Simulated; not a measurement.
# Calculations on BN2H7

**1. Relaxation**

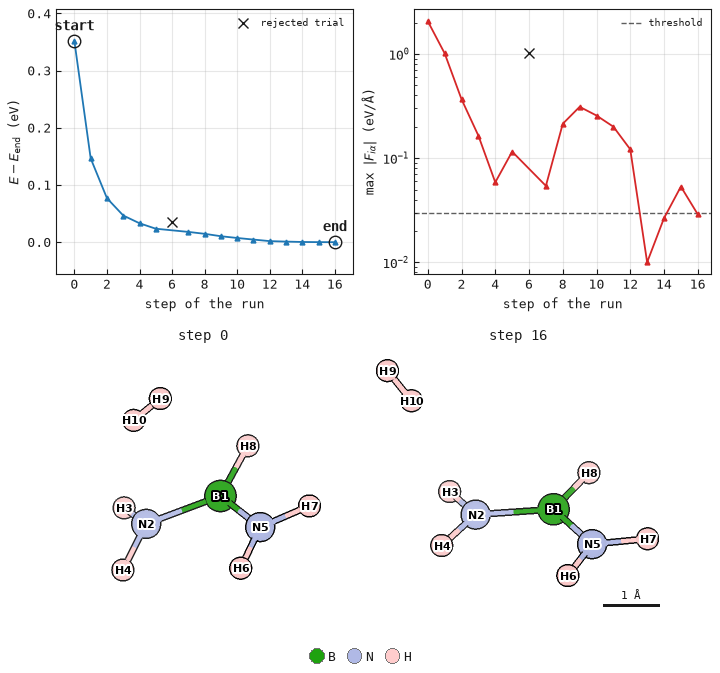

First and last geometry of a relaxation of BN2H7, with the history of the run. Style: ball-and-stick. Shown at a tilt.

The run was meant to prepare an end point of a later path (reaction) calculation, from a guessed geometry; whether the relaxed structure still is that end point isn't judged here.

Computed with an electronic-structure code, RKS PBE0-D4/def2-SVP.

The input:
```yaml
crystal:
  periodic: [false, false, false]
  atoms:
    - { symbol: B, position_ang: [0.057468, -0.109202, 0.179466] }
    - { symbol: "N", position_ang: [0.072274, -0.318799, 1.647021] }
    - { symbol: H, position_ang: [-0.785154, -0.533825, 2.132436] }
    - { symbol: H, position_ang: [0.910226, -0.550389, 2.161245] }
    - { symbol: "N", position_ang: [1.237096, -0.06957, -0.582547] }
    - { symbol: H, position_ang: [2.167231, -0.134038, -0.193732] }
    - { symbol: H, position_ang: [1.218196, 0.122539, -1.572581] }
    - { symbol: H, position_ang: [-1.01224, 0.002595, -0.373094] }
    - { symbol: H, position_ang: [-0.1333, 2.255593, 0.561779] }
    - { symbol: H, position_ang: [-0.157196, 1.890596, 1.180408] }
basis:
  gaussian: { orbitals: def2-SVP }
hamiltonian:
  xc: pbe0
  dispersion: d4
relax:
  f_tol: 0.03
  max_steps: 50
```

Command:
```bash
dft run input.yaml --threads 2 --pin off --max-ram 3072MiB --backend cpu --events-out ev --progress --plain --runs-dir out
```

Did the run converge, and what did it change?

Answer. It converged. H9 moves most after the best rigid fit: 1.66 Å. Largest moves by element: H 1.66 Å, N 0.45 Å, B 0.42 Å. Among the contacts that change: B1–N2 1.483 → 1.415 Å, H9–H10 0.719 → 0.764 Å, B1–N5 1.405 → 1.410 Å. After 15 accepted moves (16 points after the start) the energy has fallen by 0.351 eV. Largest force component: 2.1 eV/Å at the start, 0.029 eV/Å at the end. The line search rejected the trial step at point 6 of the run, counted from 0. The forces were under the threshold at step 13 (counted from 0), but the run went on from there. The run took 52 s on 2 threads of Intel(R) Xeon(R) Processor @ 2.50GHz (Skylake/Cascade Lake), with other jobs on the host, peak memory 0.15 GiB.

Limits of the set-up: the start holds two separate molecules, 2.2 Å apart at their closest, whose relative position is a soft coordinate.

**2. Relaxation**

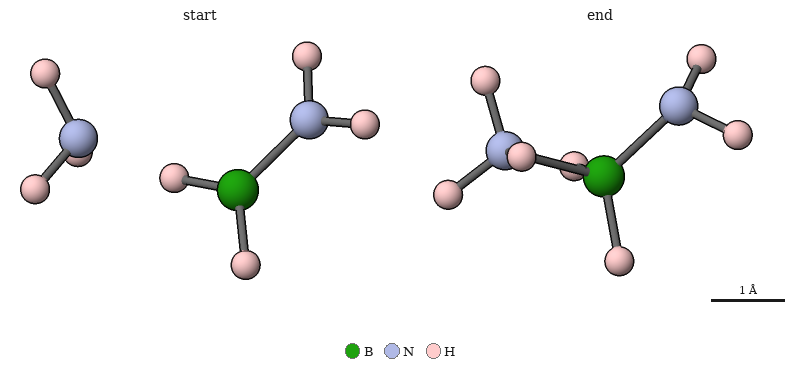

The structure of BN2H7 before (left) and after (right) a relaxation, at one scale.

A ball-and-stick model, seen at a tilt.

The run was meant to prepare an end point of a later path (reaction) calculation, from a guessed geometry; whether the relaxed structure still is that end point isn't judged here.

Theory: RKS PBE0-D4/def2-SVP.

Input file:
```yaml
crystal:
  periodic: [false, false, false]
  atoms:
    - { symbol: B, position_ang: [0.038186, 0.391069, -0.497445] }
    - { symbol: "N", position_ang: [0.004008, 0.064049, 2.234563] }
    - { symbol: H, position_ang: [-0.847035, -0.213625, 2.721155] }
    - { symbol: H, position_ang: [0.692505, 0.293471, 2.949834] }
    - { symbol: "N", position_ang: [1.298768, 0.085918, -1.006201] }
    - { symbol: H, position_ang: [1.532326, -0.815078, -1.400219] }
    - { symbol: H, position_ang: [2.090537, 0.7091, -0.933734] }
    - { symbol: H, position_ang: [-0.871645, -0.396963, -0.63092] }
    - { symbol: H, position_ang: [-0.143834, 1.486227, -0.041086] }
    - { symbol: H, position_ang: [-0.219215, 0.951333, 1.744453] }
basis:
  gaussian: { orbitals: def2-SVP }
hamiltonian:
  xc: pbe0
  dispersion: d4
relax:
  f_tol: 0.03
  max_steps: 50
```

Launched with:
```bash
dft run input.yaml --threads 2 --pin off --max-ram 3072MiB --backend cpu --events-out ev --progress --plain --runs-dir out
```

> What changed between the two?

The largest move after the best rigid fit is that of H3, 1.29 Å. By element the largest moves are H 1.29 Å, N 0.65 Å, B 0.52 Å. Near-neighbour distances that change, for instance: B1–N2 2.752 → 1.685 Å, B1–N5 1.393 → 1.490 Å, B1–H9 1.200 → 1.232 Å, B1–H8 1.211 → 1.232 Å. New bonds form, among them: B1–N2 (2.75 → 1.68 Å). Bond angles that change, for instance: H8–B1–H9 121.4° → 113.1°, B1–N5–H6 123.1° → 115.5°, H6–N5–H7 113.4° → 108.0°. The energy falls by 37.0 kJ/mol in 19 accepted moves (23 points after the start). Largest force component: 0.67 eV/Å at the start, 0.025 eV/Å at the end. The line search rejected the trial steps at points 3, 12, 16, 20 of the run, counted from 0. Cost: 92 s on 2 threads of Intel(R) Xeon(R) Processor @ 2.50GHz (Skylake/Cascade Lake) (shared host), peak memory 0.15 GiB.

**3. Path**

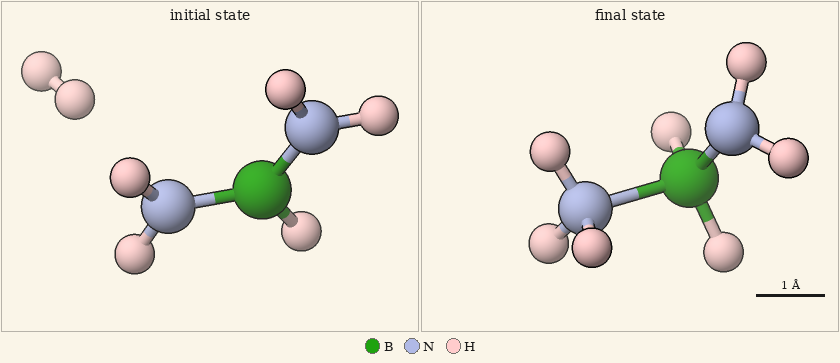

The two relaxed end points of a path for BN2H7, made up at the start of BN2H5 and H₂. A ball-and-stick model, seen at a tilt.

Level of theory: RKS PBE0-D4/def2-SVP.

Set-up: 7 movable images; climbing image; force threshold 0.05 eV/Å; iteration limit 60.

Start:
```xyz
10

B     0.1371   -0.4652   -0.0260
N     0.0690   -0.1582    1.3537
H    -0.8023   -0.1831    1.8616
H     0.8750    0.0087    1.9410
N     1.3469   -0.5096   -0.7489
H     2.2588   -0.3285   -0.3518
H     1.3699   -0.7127   -1.7368
H    -0.8971   -0.6967   -0.6157
H    -0.4443    3.1657    1.8292
H    -0.3385    2.4349    1.6343
```

End:
```xyz
10

B     0.1083    0.5477    0.0129
N    -0.0284    0.3644    1.6820
H    -0.1802   -0.6213    1.9007
H     0.8499    0.6398    2.1243
N     1.2525   -0.3175   -0.3900
H     1.0220   -1.0874   -1.0078
H     2.0523    0.1684   -0.7797
H    -1.0011    0.1848   -0.3818
H     0.2889    1.7611   -0.1021
H    -0.7896    0.9155    2.0819
```

> What barrier does the band find between them, and by what path?

Forward barrier 199.5 kJ/mol, backward barrier 155.2 kJ/mol, with image 5 at the top; the reaction energy is +44.2 kJ/mol. Breaking: H9–H10 (0.76 → 1.02 at the top → 2.58 Å). Forming: B1–H9 (4.12 → 1.42 at the top → 1.23 Å), N2–H10 (2.64 → 1.34 at the top → 1.02 Å). The band is converged. At the top, the vibrational analysis gives one imaginary mode (1369i cm⁻¹), as a transition state must have.

Energies of the converged images:

| image | path (Å) | E (kJ/mol) |
| --- | --- | --- |
| 0 | 0.00 | 0.0 |
| 1 | 0.77 | 0.6 |
| 2 | 1.54 | 2.6 |
| 3 | 2.32 | 13.7 |
| 4 | 3.09 | 72.3 |
| 5 | 3.86 | 199.5 |
| 6 | 4.79 | 74.7 |
| 7 | 5.71 | 47.7 |
| 8 | 6.64 | 44.2 |

The geometry at the top of the path:

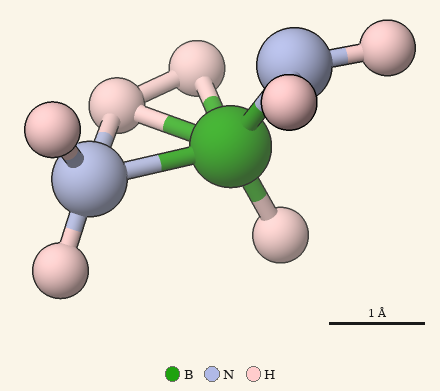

Limits of the set-up: the start holds two separate molecules, 2.6 Å apart at their closest, whose relative position is a soft coordinate.

The run took 6.7 min on 2 threads of Intel(R) Xeon(R) Processor @ 2.50GHz (Skylake/Cascade Lake) (shared host), peak memory 0.15 GiB.
